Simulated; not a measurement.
The calculation's input:

```
crystal:
  periodic: [false, false, false]
  atoms:
    - { symbol: Al, position_ang: [-0.8246, 1.2226, 0.3003] }
    - { symbol: C, position_ang: [0.5313, -0.0695, -0.0133] }
    - { symbol: C, position_ang: [0.8644, -1.3366, -0.3226] }
    - { symbol: Br, position_ang: [0.485, -3.1196, -0.7395] }
    - { symbol: O, position_ang: [1.8688, -0.4013, -0.0945] }
    - { symbol: H, position_ang: [-0.4819, 2.7895, 0.6459] }
    - { symbol: H, position_ang: [-2.3819, 0.8469, 0.1779] }
basis:
  gaussian:
    orbitals: "6-31G*"
correlation:
  method: ccsd
output:
  orbitals: {}
```

Run with:

```sh
python c2h2albro_energy.py
```

The fields and orbitals are those of the mean-field reference, not of the correlated method.

Theory: CCSD, Gaussian basis.

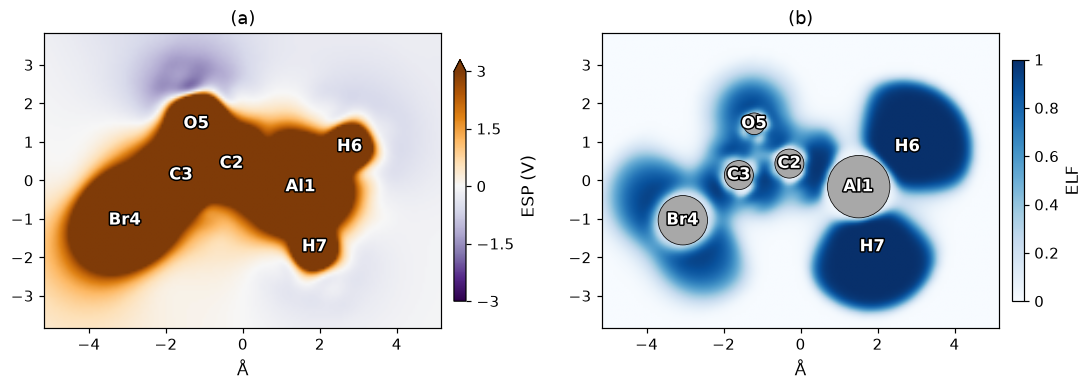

C₂H₂AlBrO. (a) molecular electrostatic potential; (b) electron localisation function on the molecular plane. Grey discs cover the atomic cores in the ELF map.

Question: Read the bonding off the picture.

Answer: The plane passes through Al, C, Br, O and H nuclei.
C–C (1.35 Å): the ELF peaks at about 0.85 between the atoms; localised, covalent bonding.
C–O (1.38 Å): the ELF peaks at about 0.85 between the atoms; a shared but strongly polarised pair.
C–Br (1.87 Å): the ELF peaks at about 0.95 between the atoms, as expected for localised, covalent bonding.
C–Al (1.90 Å): the ELF peaks at about 1 between the atoms, as expected for a shared but strongly polarised pair.
Al–H (1.61 Å): the ELF climbs to about 1 towards the hydrogen.
The ELF also peaks beside Br4 and O5, away from the bonds: lone-pair regions.
Outside the dense part of the molecule the potential is most negative (−1.8 V) near O5.

The run behind this (7 atoms in its input) took 14 s of wall time on one thread of Arm Neoverse V1. The host was shared, so the time is rough. The program was a development build.
